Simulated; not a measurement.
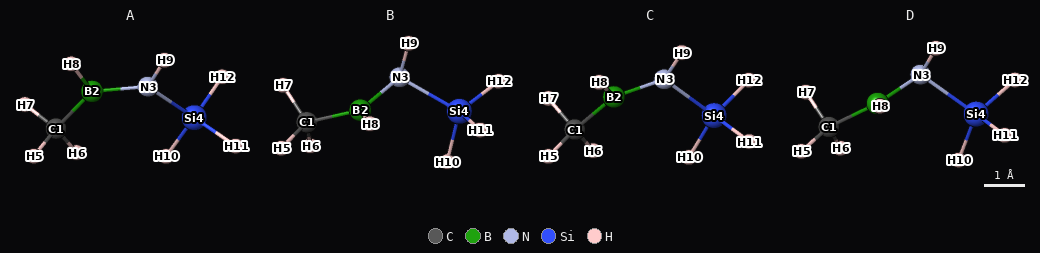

4 geometries from one relaxation of CH8BNSi (coarse preliminary run), in shuffled order. A ball-and-stick model, seen from a free direction.

The start comes from a force field.

These are results of an electronic-structure code, RKS PBE-D4/def2-SVP, not measurements. (force threshold 0.03 eV/Å; at most 200 steps)

Order the frames from highest to lowest energy.

B, D, C, A. They are steps 0, 3, 7, 14, at +1.425 eV, +0.747 eV, +0.180 eV relative to the last. Over 13 accepted moves (14 points after the start) the energy falls by 1.425 eV. The largest force component goes from 1.9 to 0.022 eV/Å. The line search rejected the trial step at point 10 of the run, counted from 0. H8 moves most after the best rigid fit: 1.80 Å. By element the largest moves are H 1.80 Å, N 0.85 Å, B 0.54 Å, C 0.30 Å, Si 0.22 Å. Some distances before and after: Si4–H12 1.422 → 1.506 Å, B2–N3 1.505 → 1.421 Å, N3–H9 1.108 → 1.026 Å, B2–H8 1.158 → 1.225 Å. Among the angles between lasting bonds that change: B2–N3–Si4 111.1° → 132.0°, B2–N3–H9 104.7° → 114.2°, Si4–N3–H9 105.8° → 113.9°. Among other motions, groups turn about C1–B2 by about 60°. The run took 25 s on 2 threads of Arm Neoverse V2 (shared host).
